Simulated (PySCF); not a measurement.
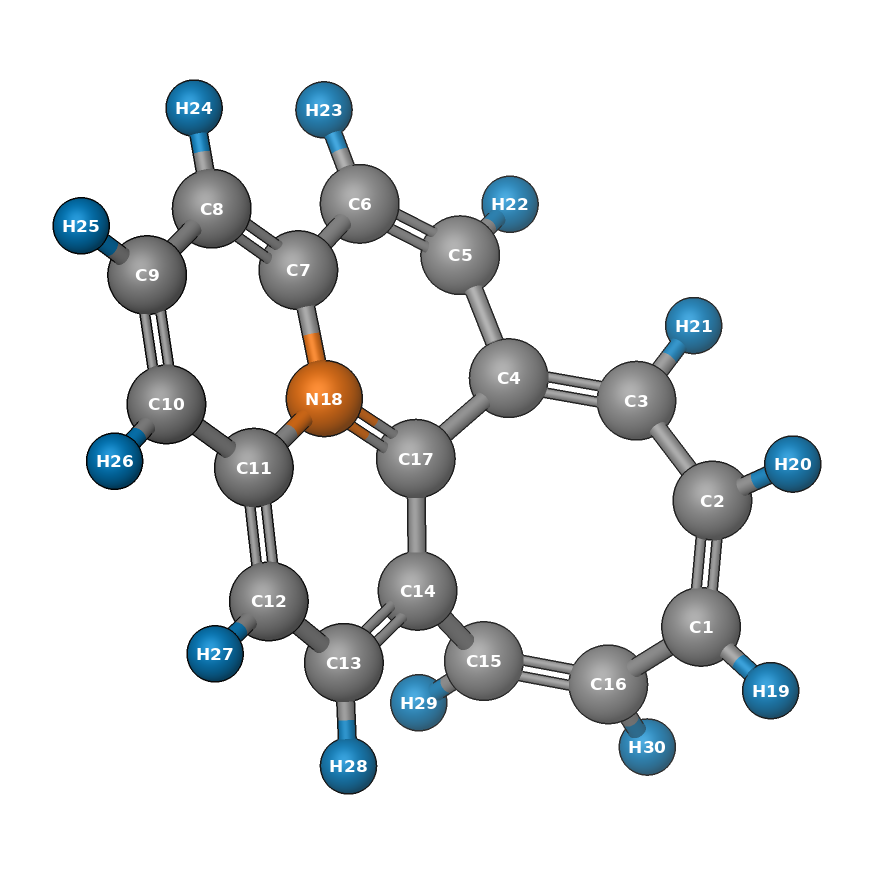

The species has charge +1 and is a spin singlet. The computed structure is the end point of a GFN2-xTB optimisation. No frequency run is at hand to confirm it as a minimum. Method: delta-SCF UKS SCAN, pcX-2 on the ionised atom, pcseg-1 elsewhere, spin-free X2C (atomic blocks) (PySCF 2.14.0).

Give the core-electron binding energies (to vacuum) of C11 1s, N18 1s.

```
atom  level  binding energy (eV)
 C11     1s                295.7
 N18     1s                411.3
```

Run time: the PySCF run behind this (30 atoms in its input) needed 4.4 min of wall time on one thread of Arm Neoverse N1, with a peak memory of 0.7 GiB. The host was shared with other jobs, which can slow a run.
